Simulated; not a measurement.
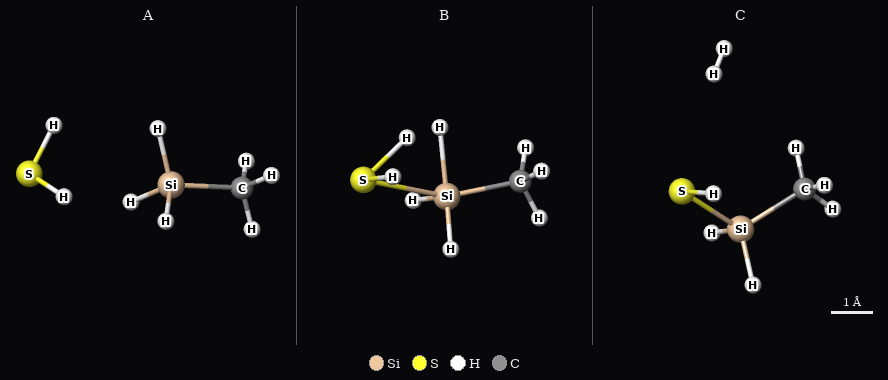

Three geometries of CH8SSi: a saddle point and the two minima that it joins, in shuffled order. The picture is a ball-and-stick view, seen at a tilt. Sticks join atoms that are closer than about 1.2 times the sum of their covalent radii (a little more with hydrogen).

Stationary points at PBE0-D4/def2-TZVP, single-point energies with CCSD(T)/CBS, BLYP-D4, B3LYP-D4 (def2-TZVPP where no basis is named). The energies are electronic, without zero-point or thermal terms, and both ends are the minima reached downhill from the saddle, with any fragments still in contact. CCSD(T)/CBS stands for a frozen-core estimate: MP2 correlation extrapolated from def2-TZVPP and def2-QZVPP, CCSD(T) minus MP2 from the smaller set.

Q: Which frame is the transition state, what reaction does it lead through, and what barrier is to be expected?

A: Frame B is the saddle point. Counted by bonded pieces, C holds CH₆SSi + H₂ and A holds CH₆Si + H₂S. From C over the saddle to A, bonds form: H–Si (4.46 → 1.72 → 1.49 Å), H–S (3.19 → 1.67 → 1.34 Å). Bonds break: S–Si (2.14 → 2.54 → 3.87 Å), H–H (0.75 → 0.99 → 2.88 Å). The saddle has one imaginary mode, 1161i cm⁻¹. With CCSD(T)/CBS the barrier is 60.0 kcal/mol from C and 50.8 kcal/mol from A, and A lies 9.2 kcal/mol above C.

```
      level  barrier from C (kcal/mol)  barrier from A (kcal/mol)  A less C (kcal/mol)
CCSD(T)/CBS                       60.0                       50.8                  9.2
    BLYP-D4                       54.1                       45.1                  9.0
   B3LYP-D4                       57.3                       48.9                  8.5
```

Against CCSD(T)/CBS, B3LYP-D4 comes closest on the barrier from C (−2.6 kcal/mol) and BLYP-D4 misses most (−5.9 kcal/mol).

Limits of the set-up: the start holds two separate molecules, 2.8 Å apart at their closest, whose relative position is a soft coordinate.

Wall time of the runs with 11 atoms in the input, where recorded: BLYP-D4/def2-TZVPP (3 runs), 1.1 to 1.4 s each; B3LYP-D4/def2-TZVPP (3 runs), 1.4 to 1.6 s each; PBE0-D4/def2-TZVP vibrational analysis (3 runs), 59 to 65 s each. They ran on 4 threads of Arm Neoverse V2. Launch command: `dft run in.yaml --threads 4 --pin off --events-out ev --progress --plain --max-ram 9574MiB`. Each time covers all that its run computed. The hosts were shared with other jobs. The program was a development build.
